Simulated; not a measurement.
Ga4As3N: geometry relaxation (part 1 of 2)

- system: Ga4As3N (8 atoms in the cell)
- method: DFT, r2SCAN, plane waves, PAW, no spin polarisation

The structure was built on a prototype by a generator; it need not be a known phase. The geometry comes from this level: PBE. Figures and captions count atoms from 1; the log counts them from 0 in places.

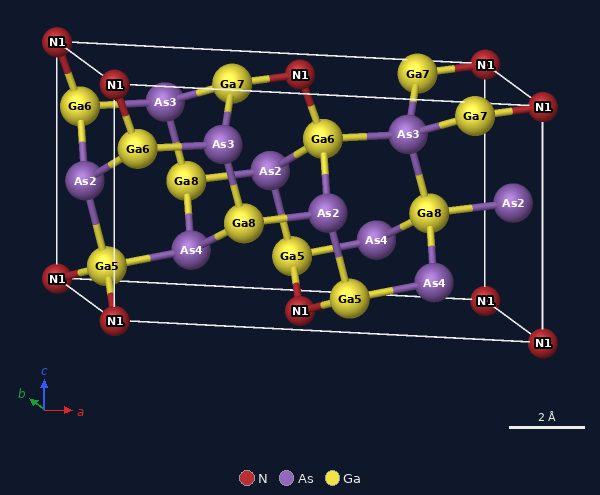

*The input geometry (ball-and-stick view of the cell 2 times as large as that of the calculation, set on its symmetry axes, seen slightly off an axis; atoms are numbered from 1 in the order of the input). An atom can appear more than once, as a periodic image.*

Near neighbours in the periodic cell (some may lie outside the picture): N has 4 Ga at 1.98 to 2.21 Å; As has 4 Ga at 2.40 to 2.59 Å; Ga has 2 As at 2.47 to 2.59 Å and 2 N at 2.21 Å; Ga has 3 As at 2.44 to 2.50 Å and 1 N at 1.98 to 2.02 Å; Ga has 4 As at 2.40 to 2.45 Å.

**Input**
```yaml
crystal:
  lattice:
    - [6.3702627809, -1.9335538323, -0.032114994]
    - [6.3702627809, 1.9335538323, -0.032114994]
    - [-1.1912604767, 0.0, 6.5857509364]
  atoms:
    - { symbol: "N", position: [-0.0010147693, -0.0010147693, 0.0034752293] }
    - { symbol: As, position: [0.5012702349, 0.5012702349, 0.4995076612] }
    - { symbol: As, position: [0.746543084, 0.746543084, 0.2325390874] }
    - { symbol: As, position: [0.2533326736, 0.2533326736, 0.7699064529] }
    - { symbol: Ga, position: [0.4500581051, 0.4500581051, 0.8568221839] }
    - { symbol: Ga, position: [0.9454552287, 0.9454552287, 0.2698430028] }
    - { symbol: Ga, position: [0.1572269121, 0.1572269121, 0.0564393716] }
    - { symbol: Ga, position: [0.697128531, 0.697128531, 0.5614670109] }
kpoints:
  mp_grid: { grid: [6, 6, 4] }
hamiltonian:
  xc: r2scan
scf:
  occupations: { method: fermi_dirac, width: 0.02 }
relax:
  f_tol: 0.005
  cell: {}
```

Launch command:
```bash
dft run input.yaml --threads 4 --pin off --max-ram 6451MiB --backend cpu --events-out ev --progress --plain --runs-dir out
```

**The program's output**
```
Engine: dft, aarch64-unknown-linux-gnu
Pseudopotentials: kind: paw
Pseudopotential: N, paw, valence charge 5, recommended cutoff 500 eV (meta_gga), N.paw
Pseudopotential: As, paw, valence charge 15, recommended cutoff 500 eV (meta_gga), As.paw
Pseudopotential: Ga, paw, valence charge 13, recommended cutoff 500 eV (meta_gga), Ga.paw
Functional definition: r2SCAN
  parameter k0 = 0.174
  parameter k1 = 0.065
  parameter a1 = 4.9479
  exchange = r2scan_x(k0 = k0, k1 = k1, a1 = a1)
  correlation = r2scan_c
Crystal: 8 atoms, lattice volume = 162.089 Å³
Basis set: ecut = 500 eV, 4087 PW (Γ), exchange–correlation on 200×200×200 points (64 copies of the dense FFT grid, shifted against one another)
Bands: 62, of which v1, the nominal top of the filled ones, is band 51 counted from 1 (50 counted from 0)
Symmetry: 2 space group operations
Space group: Cm (ITA 8), of the structure as read, at distance tolerance 5.5e-5 Å
k-points: 47 of 144 (time reversal used)
Non-local potential: N, projectors of the file, l = 0: 2, l = 1: 2, l = 2: 1
Non-local potential: As, projectors of the file, l = 0: 2, l = 1: 2, l = 2: 3, l = 3: 1
Non-local potential: Ga, projectors of the file, l = 0: 2, l = 1: 2, l = 2: 3, l = 3: 1
PAW form: soft (Blöchl's): semilocal exchange-correlation on the pseudo side does not see the compensation charge
PAW frozen core: N, regenerated for the run's functional (the file was generated under x = pbe(κ = 0.804, μ = 0.2195149727645171), c = pbe(β = 0.06672455060314922))
PAW frozen core: As, regenerated for the run's functional (the file was generated under x = pbe(κ = 0.804, μ = 0.2195149727645171), c = pbe(β = 0.06672455060314922))
PAW frozen core: Ga, regenerated for the run's functional (the file was generated under x = pbe(κ = 0.804, μ = 0.2195149727645171), c = pbe(β = 0.06672455060314922))
PAW one-centre angular grid: N, 302 points (default); XC on 160 Gauss nodes
PAW one-centre angular grid: As, 590 points (default); XC on 160 Gauss nodes
PAW one-centre angular grid: Ga, 590 points (default); XC on 160 Gauss nodes
Initial density: superposition of atomic densities (neutral atoms: chi_scale 0, normalization atom), corrected by the library's trained network
Initial wavefunctions: pseudopotential atomic-orbital guess
Functional: x = r2scan, c = r2scan; τ floored in thin density (d = 2e-4 eV/Å³)
SCF iter   1: F=—  HF=-30141.993766 eV  |F-HF|=—  |Δ(HF+E_count)|=         —  Δρ=8.95e-3  dr2=7.24e-2  dr2_τ=5.03e-2  ethr=1.77e-3  ⟨swp⟩=6.0  Hψ=11075  notcnv=0  defer=4
preconditioner: auto → Resta (q_TF=auto, 2.526 Å⁻¹)  ε∞=3.5  [insulator: Δε(μ)=0.078 eV  Ē_g=15.513 eV  σ=0.020 eV  W_gap=0.74  n_scr=50 (ndim 8)  ℏωp=24.7 eV  f_vac=0.051  D(μ)=0.24/eV (n_scr^D=0)  ε∞_Penn≈3.5]
SCF iter   2: F=—  HF=-30142.033093 eV  |F-HF|=—  |Δ(HF+E_count)|=   3.93e-2  Δρ=3.32e-3  dr2=1.64e-2  dr2_τ=9.30e-4  ethr=7.10e-5  ⟨swp⟩=3.0  Hψ=6296  notcnv=0  defer=239
SCF iter   3: F=—  HF=-30142.031991 eV  |F-HF|=—  |Δ(HF+E_count)|=   1.10e-3  Δρ=2.19e-3  dr2=5.09e-3  dr2_τ=2.09e-4  ethr=1.61e-5  ⟨swp⟩=2.0  Hψ=4621  notcnv=0  defer=145
automatic band count: iteration 3 solves 60 bands in place of 62: the levels show a gap, and the empty bands left out lie too high to hold charge; the band table lists the bands solved (type scf.n_extra_bands for more)
SCF iter   4: F=—  HF=-30142.032047 eV  |F-HF|=—  |Δ(HF+E_count)|=   5.58e-5  Δρ=5.62e-4  dr2=6.25e-4  dr2_τ=1.12e-4  ethr=4.99e-6  ⟨swp⟩=2.0  Hψ=3497  notcnv=0  defer=145
SCF iter   5: F=—  HF=-30142.031989 eV  |F-HF|=—  |Δ(HF+E_count)|=   5.79e-5  Δρ=2.12e-4  dr2=5.83e-5  dr2_τ=2.72e-6  ethr=6.13e-7  ⟨swp⟩=4.9  Hψ=7082  notcnv=0  defer=239
automatic band count: iteration 5 solves 62 bands in place of 60: the levels no longer show a gap clear of their residuals, so the SCF keeps every band
SCF iter   6: F=—  HF=-30142.032097 eV  |F-HF|=—  |Δ(HF+E_count)|=   1.08e-4  Δρ=8.26e-5  dr2=1.40e-5  dr2_τ=6.86e-7  ethr=5.72e-8  ⟨swp⟩=2.0  Hψ=5532  notcnv=0  defer=239
SCF iter   7: F=—  HF=-30142.032094 eV  |F-HF|=—  |Δ(HF+E_count)|=   3.19e-6  Δρ=2.68e-5  dr2=1.84e-6  dr2_τ=3.41e-8  ethr=1.37e-8  ⟨swp⟩=2.0  Hψ=5073  notcnv=0  defer=239
SCF iter   8: F=-30142.032094 eV  HF=-30142.032094 eV  |F-HF|=2.12e-8  |Δ(HF+E_count)|=   1.03e-7  Δρ=8.93e-6  dr2=9.80e-8  dr2_τ=3.39e-9  ethr=9.80e-11  ⟨swp⟩=3.0  Hψ=12217  notcnv=0
SCF 1 converged in 8 iterations: F = -30142.032094 eV  dr2 = 9.80e-8
  greatest PAW one-centre occupation: 0.999 electrons in one spin orbital (limit 2), on the As atom at site 1 (counted from 0), in its partial waves of l = 2
relax step   1: F+E_penalty+E_count = -30142.03209401 eV  Δ(F+E_penalty+E_count) = +0.000e0 eV  max|allowed force component| = 1.338e-1 eV/Å  Δτ_max = 0.0000 Å  P = -3.224 GPa  Ω = 162.089 Å³  (8 SCF iters, dr2 threshold 1.00e-7 eV, accepted)
Crystal: 8 atoms, lattice volume = 156.309 Å³
Basis set: ecut = 500 eV, 3945 PW (Γ), exchange–correlation on 200×200×200 points (64 copies of the dense FFT grid, shifted against one another)
Initial density: handed on by an earlier stage of this run
Initial wavefunctions: those handed on with the density
iter 1 solved again at ethr=6.99e-6 eV; its pass at ethr=3.10e-3 eV (dr2=7.13e-3 eV) is discarded
SCF iter   1: F=—  HF=-30142.054737 eV  |F-HF|=—  |Δ(HF+E_count)|=         —  Δρ=2.09e-3  dr2=7.17e-3  dr2_τ=1.46e-2  ethr=6.99e-6  ⟨swp⟩=2.1  Hψ=12406  notcnv=0
preconditioner: auto → Resta (q_TF=auto, 2.541 Å⁻¹)  ε∞=3.6  [insulator: Δε(μ)=0.082 eV  Ē_g=15.579 eV  σ=0.020 eV  W_gap=0.76  n_scr=46 (ndim 8)  ℏωp=25.2 eV  f_vac=0.037  D(μ)=0.21/eV (n_scr^D=0)  ε∞_Penn≈3.6]
SCF iter   2: F=—  HF=-30142.100142 eV  |F-HF|=—  |Δ(HF+E_count)|=   4.54e-2  Δρ=1.45e-3  dr2=4.08e-3  dr2_τ=2.12e-5  ethr=6.99e-6  ⟨swp⟩=3.0  Hψ=5601  notcnv=0
SCF iter   3: F=—  HF=-30142.099851 eV  |F-HF|=—  |Δ(HF+E_count)|=   2.91e-4  Δρ=5.59e-4  dr2=5.63e-4  dr2_τ=3.31e-5  ethr=4.00e-6  ⟨swp⟩=2.0  Hψ=4117  notcnv=0
SCF iter   4: F=—  HF=-30142.099992 eV  |F-HF|=—  |Δ(HF+E_count)|=   1.41e-4  Δρ=4.00e-4  dr2=2.73e-4  dr2_τ=3.25e-5  ethr=5.52e-7  ⟨swp⟩=2.0  Hψ=5337  notcnv=0
SCF iter   5: F=—  HF=-30142.099927 eV  |F-HF|=—  |Δ(HF+E_count)|=   6.50e-5  Δρ=1.46e-4  dr2=3.40e-5  dr2_τ=1.60e-6  ethr=2.67e-7  ⟨swp⟩=2.0  Hψ=4577  notcnv=0
SCF iter   6: F=—  HF=-30142.099927 eV  |F-HF|=—  |Δ(HF+E_count)|=   6.08e-7  Δρ=4.65e-5  dr2=6.05e-6  dr2_τ=3.00e-7  ethr=3.34e-8  ⟨swp⟩=2.0  Hψ=5281  notcnv=0
SCF iter   7: F=—  HF=-30142.099925 eV  |F-HF|=—  |Δ(HF+E_count)|=   2.64e-6  Δρ=2.48e-5  dr2=1.01e-6  dr2_τ=2.79e-8  ethr=5.93e-9  ⟨swp⟩=2.0  Hψ=5311  notcnv=0
SCF iter   8: F=-30142.099925 eV  HF=-30142.099925 eV  |F-HF|=4.69e-8  |Δ(HF+E_count)|=   1.11e-7  Δρ=4.56e-6  dr2=3.85e-8  dr2_τ=1.15e-9  ethr=7.84e-10  ⟨swp⟩=4.0  Hψ=8540  notcnv=0
SCF 2 converged in 8 iterations: F = -30142.099925 eV  dr2 = 3.85e-8
relax step   2: F+E_penalty+E_count = -30142.09992490 eV  Δ(F+E_penalty+E_count) = -6.783e-2 eV  max|allowed force component| = 7.894e-2 eV/Å  Δτ_max = 0.0119 Å  P = -0.321 GPa  Ω = 156.309 Å³  energy of the carried Pulay correction = +1.688e-3 eV  (8 SCF iters, dr2 threshold 8.00e-7 eV, accepted)
Crystal: 8 atoms, lattice volume = 155.722 Å³
Basis set: ecut = 500 eV, 3935 PW (Γ), exchange–correlation on 200×200×200 points (64 copies of the dense FFT grid, shifted against one another)
iter 1 solved again at ethr=4.14e-7 eV; its pass at ethr=3.10e-3 eV (dr2=4.22e-4 eV) is discarded
SCF iter   1: F=—  HF=-30142.099269 eV  |F-HF|=—  |Δ(HF+E_count)|=         —  Δρ=8.33e-4  dr2=4.20e-4  dr2_τ=1.10e-3  ethr=4.14e-7  ⟨swp⟩=2.0  Hψ=11995  notcnv=0
automatic band count: iteration 1 solves 59 bands in place of 62: the levels show a gap, and the empty bands left out lie too high to hold charge; the band table lists the bands solved (type scf.n_extra_bands for more)
preconditioner: auto → Resta (q_TF=auto, 2.543 Å⁻¹)  ε∞=3.9  [insulator: Δε(μ)=0.081 eV  Ē_g=14.899 eV  σ=0.020 eV  W_gap=0.76  n_scr=46 (ndim 8)  ℏωp=25.2 eV  f_vac=0.043  D(μ)=0.25/eV (n_scr^D=0)  ε∞_Penn≈3.9]
SCF iter   2: F=—  HF=-30142.101243 eV  |F-HF|=—  |Δ(HF+E_count)|=   1.97e-3  Δρ=4.89e-4  dr2=1.91e-4  dr2_τ=2.01e-6  ethr=4.12e-7  ⟨swp⟩=2.0  Hψ=4835  notcnv=0
SCF iter   3: F=—  HF=-30142.101319 eV  |F-HF|=—  |Δ(HF+E_count)|=   7.65e-5  Δρ=1.74e-4  dr2=5.02e-5  dr2_τ=5.20e-6  ethr=1.88e-7  ⟨swp⟩=2.0  Hψ=4455  notcnv=0
SCF iter   4: F=—  HF=-30142.101322 eV  |F-HF|=—  |Δ(HF+E_count)|=   2.95e-6  Δρ=1.13e-4  dr2=2.20e-5  dr2_τ=3.00e-6  ethr=4.93e-8  ⟨swp⟩=2.0  Hψ=4460  notcnv=0
SCF iter   5: F=—  HF=-30142.101319 eV  |F-HF|=—  |Δ(HF+E_count)|=   2.55e-6  Δρ=1.96e-5  dr2=6.44e-7  dr2_τ=8.23e-9  ethr=2.16e-8  ⟨swp⟩=2.0  Hψ=4429  notcnv=0
SCF iter   6: F=-30142.101320 eV  HF=-30142.101320 eV  |F-HF|=4.40e-8  |Δ(HF+E_count)|=   2.39e-7  Δρ=4.40e-6  dr2=2.99e-8  dr2_τ=9.75e-10  ethr=3.82e-10  ⟨swp⟩=4.0  Hψ=9875  notcnv=0
SCF 3 converged in 6 iterations: F = -30142.101320 eV  dr2 = 2.99e-8
relax step   3: F+E_penalty+E_count = -30142.10131959 eV  Δ(F+E_penalty+E_count) = -1.395e-3 eV  max|allowed force component| = 1.329e-2 eV/Å  Δτ_max = 0.0087 Å  P = +0.014 GPa  Ω = 155.722 Å³  energy of the carried Pulay correction = +1.863e-3 eV  (6 SCF iters, dr2 threshold 3.89e-7 eV, accepted)
Crystal: 8 atoms, lattice volume = 155.738 Å³
iter 1 solved again at ethr=1.50e-8 eV; its pass at ethr=3.10e-3 eV (dr2=1.53e-5 eV) is discarded
SCF iter   1: F=—  HF=-30142.101242 eV  |F-HF|=—  |Δ(HF+E_count)|=         —  Δρ=1.45e-4  dr2=1.59e-5  dr2_τ=3.54e-5  ethr=1.50e-8  ⟨swp⟩=2.3  Hψ=11695  notcnv=0
automatic band count: iteration 1 solves 59 bands in place of 62: the levels show a gap, and the empty bands left out lie too high to hold charge; the band table lists the bands solved (type scf.n_extra_bands for more)
preconditioner: auto → Resta (q_TF=auto, 2.542 Å⁻¹)  ε∞=3.9  [insulator: Δε(μ)=0.081 eV  Ē_g=14.896 eV  σ=0.020 eV  W_gap=0.76  n_scr=46 (ndim 8)  ℏωp=25.2 eV  f_vac=0.043  D(μ)=0.24/eV (n_scr^D=0)  ε∞_Penn≈3.9]
SCF iter   2: F=—  HF=-30142.101286 eV  |F-HF|=—  |Δ(HF+E_count)|=   4.44e-5  Δρ=8.03e-5  dr2=4.10e-6  dr2_τ=4.44e-8  ethr=1.50e-8  ⟨swp⟩=2.0  Hψ=4468  notcnv=0
SCF iter   3: F=—  HF=-30142.101352 eV  |F-HF|=—  |Δ(HF+E_count)|=   6.62e-5  Δρ=2.58e-5  dr2=6.98e-7  dr2_τ=1.35e-8  ethr=4.02e-9  ⟨swp⟩=2.0  Hψ=4069  notcnv=0
SCF iter   4: F=—  HF=-30142.101352 eV  |F-HF|=—  |Δ(HF+E_count)|=   2.25e-7  Δρ=1.12e-5  dr2=2.20e-7  dr2_τ=2.62e-8  ethr=6.84e-10  ⟨swp⟩=2.0  Hψ=4465  notcnv=0
SCF iter   5: F=—  HF=-30142.101352 eV  |F-HF|=—  |Δ(HF+E_count)|=   4.93e-8  Δρ=3.00e-6  dr2=1.54e-8  dr2_τ=7.00e-10  ethr=2.16e-10  ⟨swp⟩=2.0  Hψ=4439  notcnv=0
SCF iter   6: F=-30142.101352 eV  HF=-30142.101352 eV  |F-HF|=7.57e-10  |Δ(HF+E_count)|=   5.12e-9  Δρ=8.38e-7  dr2=1.32e-9  dr2_τ=8.45e-11  ethr=1.08e-11  ⟨swp⟩=4.0  Hψ=9075  notcnv=0
SCF 4 converged in 6 iterations: F = -30142.101352 eV  dr2 = 1.32e-9
relax step   4: F+E_penalty+E_count = -30142.10135233 eV  Δ(F+E_penalty+E_count) = -3.273e-5 eV  max|allowed force component| = 6.252e-3 eV/Å  Δτ_max = 0.0019 Å  P = +0.004 GPa  Ω = 155.738 Å³  energy of the carried Pulay correction = +1.858e-3 eV  (6 SCF iters, dr2 threshold 1.10e-8 eV, accepted)
Crystal: 8 atoms, lattice volume = 155.750 Å³
Basis set: ecut = 500 eV, 3939 PW (Γ), exchange–correlation on 200×200×200 points (64 copies of the dense FFT grid, shifted against one another)
iter 1 solved again at ethr=3.80e-9 eV; its pass at ethr=3.10e-3 eV (dr2=3.87e-6 eV) is discarded
SCF iter   1: F=—  HF=-30142.101346 eV  |F-HF|=—  |Δ(HF+E_count)|=         —  Δρ=6.84e-5  dr2=3.97e-6  dr2_τ=1.13e-5  ethr=3.80e-9  ⟨swp⟩=2.0  Hψ=10948  notcnv=0
automatic band count: iteration 1 solves 59 bands in place of 62: the levels show a gap, and the empty bands left out lie too high to hold charge; the band table lists the bands solved (type scf.n_extra_bands for more)
SCF iter   2: F=—  HF=-30142.101355 eV  |F-HF|=—  |Δ(HF+E_count)|=   8.63e-6  Δρ=3.64e-5  dr2=8.63e-7  dr2_τ=5.78e-8  ethr=3.80e-9  ⟨swp⟩=2.0  Hψ=4467  notcnv=0
SCF iter   3: F=—  HF=-30142.101355 eV  |F-HF|=—  |Δ(HF+E_count)|=   5.66e-8  Δρ=1.67e-5  dr2=2.33e-7  dr2_τ=1.00e-8  ethr=8.46e-10  ⟨swp⟩=2.0  Hψ=4362  notcnv=0
SCF iter   4: F=—  HF=-30142.101355 eV  |F-HF|=—  |Δ(HF+E_count)|=   6.35e-8  Δρ=5.38e-6  dr2=5.59e-8  dr2_τ=7.49e-9  ethr=2.28e-10  ⟨swp⟩=2.0  Hψ=4461  notcnv=0
SCF iter   5: F=—  HF=-30142.101355 eV  |F-HF|=—  |Δ(HF+E_count)|=   3.51e-9  Δρ=1.26e-6  dr2=3.00e-9  dr2_τ=4.32e-11  ethr=5.48e-11  ⟨swp⟩=2.0  Hψ=4432  notcnv=0
SCF iter   6: F=-30142.101355 eV  HF=-30142.101355 eV  |F-HF|=2.58e-10  |Δ(HF+E_count)|=   1.20e-9  Δρ=4.06e-7  dr2=2.25e-10  dr2_τ=6.26e-12  ethr=2.40e-12  ⟨swp⟩=4.0  Hψ=10111  notcnv=0
SCF 5 converged in 6 iterations: F = -30142.101355 eV  dr2 = 2.25e-10
```

The r2SCAN relaxation behind this (8 atoms in its input) took 2.2 min of wall time on 4 threads of Arm Neoverse V1, with a peak memory of 1.2 GiB. The host was shared, and the program was a development build.
